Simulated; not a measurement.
```xyz
22

Si   -0.0498    0.1621    0.4264
O     1.1452   -0.7232   -0.6503
Si    2.7122   -1.3340   -0.6142
O    -0.2275    1.7528    0.1301
Si   -0.9498    2.6620   -1.0392
O    -1.2872   -0.7303    0.9931
Si   -2.6614   -1.3821    0.3583
C     1.0949    0.1858    1.8987
H     0.4283   -0.6815   -1.4154
F    -0.8169   -0.1382   -1.3773
H     2.7873   -2.3625    0.4441
H     2.9382   -1.9172   -1.9543
H     3.6447   -0.2195   -0.3452
H    -0.2270    2.5389   -2.3302
H    -2.3770    2.3009   -1.2156
H    -0.8601    4.0714   -0.5785
H    -3.5007   -0.3592   -0.3100
H    -3.4141   -1.9516    1.5057
H    -2.3400   -2.4796   -0.5886
H     2.0183    0.7353    1.6954
H     1.3487   -0.8216    2.2397
H     0.5939    0.6915    2.7271
```

A transition-state structure; geometry: PBE0-D4/def2-TZVP.

Level of theory: RKS PBE0-D4/def2-TZVPP.

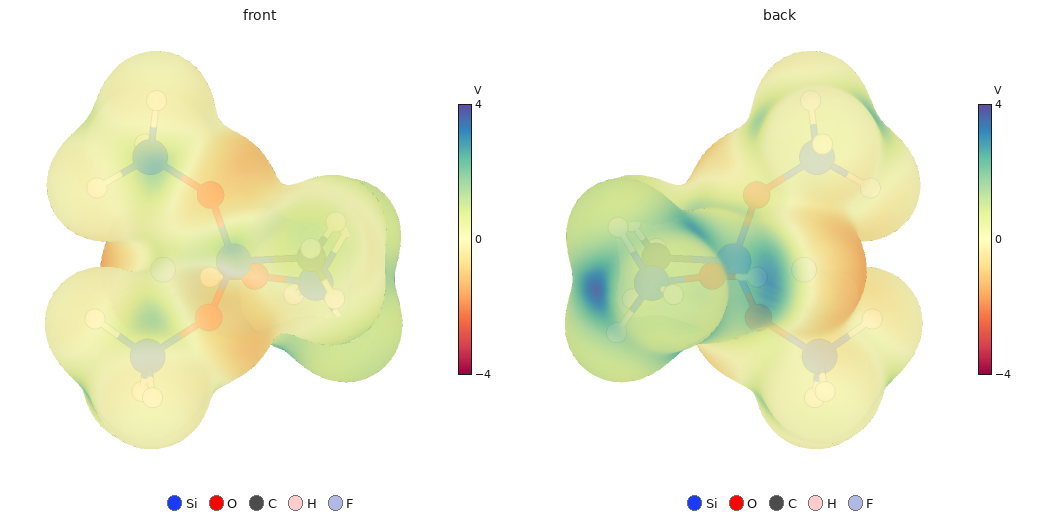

CH13O3Si4···F. The molecular electrostatic potential painted on the density surface at 0.004 e/bohr³, seen from the front and from behind; the colour scale runs from red (negative) to blue (positive).

> Describe the electrostatic potential map.

The most negative region (about −1.4 V) lies over F10, the most positive (about +3.0 V) over Si3 and H9.

Time and hardware: the PBE0-D4/def2-TZVPP run behind this (22 atoms in its input) took 19 s on one NVIDIA H100 GPU, with 5 threads of AMD EPYC 7R13. The command was `dft run in.yaml --threads 5 --pin off --events-out ev --progress --plain --max-ram 66560MiB --backend cuda --devices 0, --max-vram 37GiB`. The host and GPU were shared, so the time is rough. The program was a development build.
